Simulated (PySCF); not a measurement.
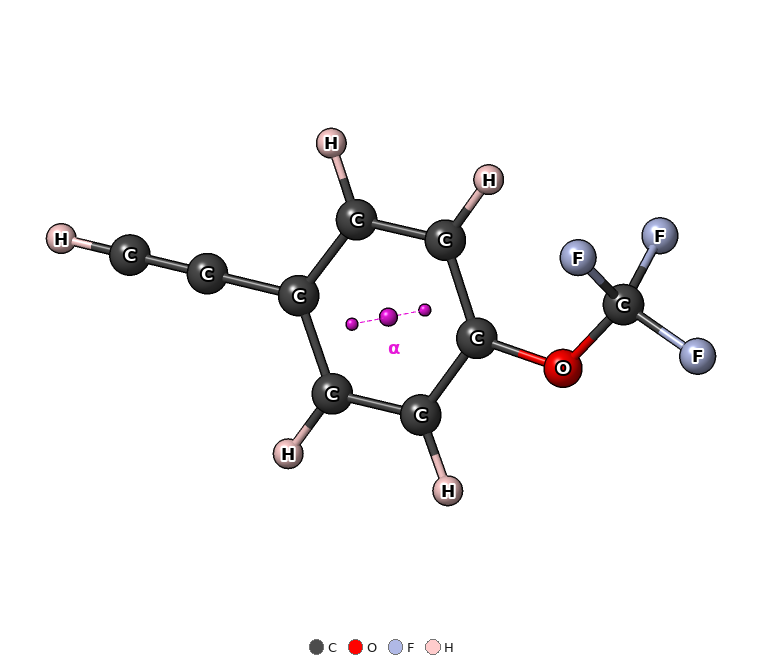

The small points mark where nucleus-independent chemical shifts (NICS) were computed: at the centre of each lettered ring and 1 Å above and below it. Computed geometry: PBE0-D3(BJ)/def2-SVP optimisation. No frequency run is at hand to confirm it as a minimum. Level of theory: GIAO PBE0/pcSseg-1 NMR shielding, non-relativistic, IEF-PCM acetonitrile (PySCF 2.14.0).

Give NICS(0), NICS(1) and the out-of-plane component NICS(1)zz for each ring (means of the two sides).

| ring | members | NICS(0) | NICS(1) | NICS(1)zz |
| --- | --- | --- | --- | --- |
| α | C6 | −9.7 | −11.0 | −25.8 |

Values in ppm.

Question. What do the values say about the ring currents?

Answer. Ring α: diatropic, as in an aromatic ring. NICS is one index among several.

Run time: the PBE0/pcSseg-1 NMR shielding run behind this (18 atoms in its input) took 1.7 min of wall time on one thread (processor not recorded).
